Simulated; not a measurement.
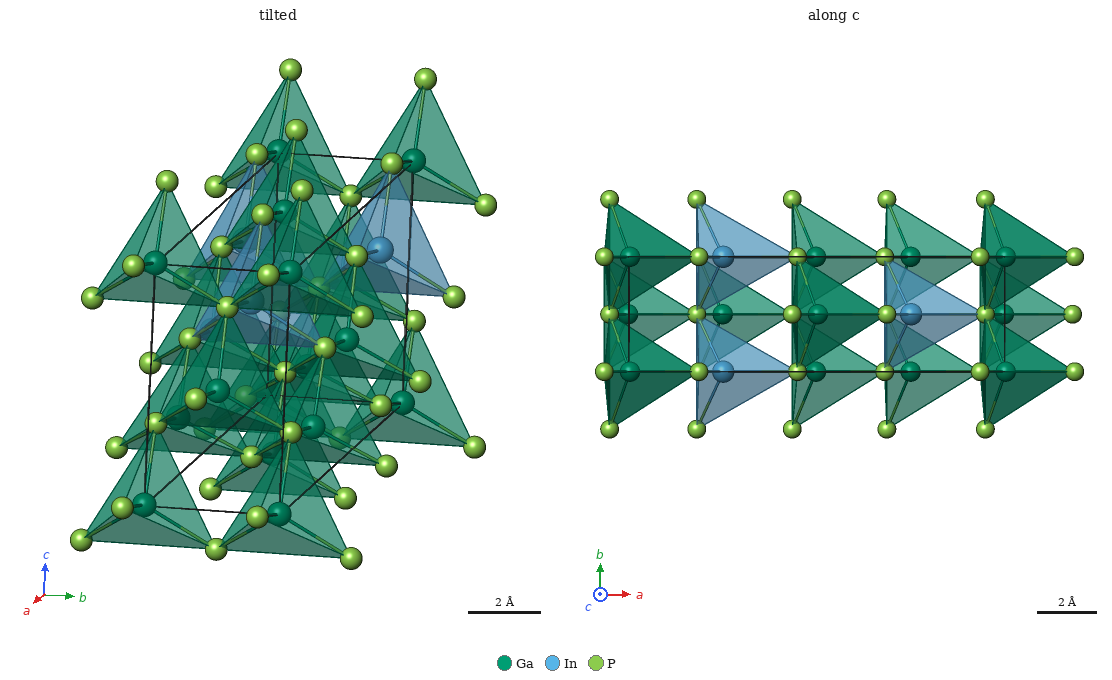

The structure above is drawn in polyhedral style and viewed slightly off an axis and along the c axis. The frame is the conventional unit cell; atoms at its boundary are shown with their periodic copies. Some atoms of the next cells are drawn as well.

InGa₃P₄, space group Cm (No. 8), a = 13.05 Å, b = 3.93 Å, c = 6.83 Å, α = 90.00°, β = 99.92°, γ = 90.00°.

Computed with an electronic-structure code, difference of finished runs, DFT, PBE with spin-orbit coupling, plane waves, PAW. Settings: plane-wave cutoff 420 eV.

### Metal or not?

A semiconductor at this level, with a gap of 1.15 eV.

It goes back to a structure type filled with these elements by a generator (whether the compound takes this form wasn't checked). Earlier steps of the study may have refined or changed the cell and positions. An electronic-structure calculation with the program was run on it.
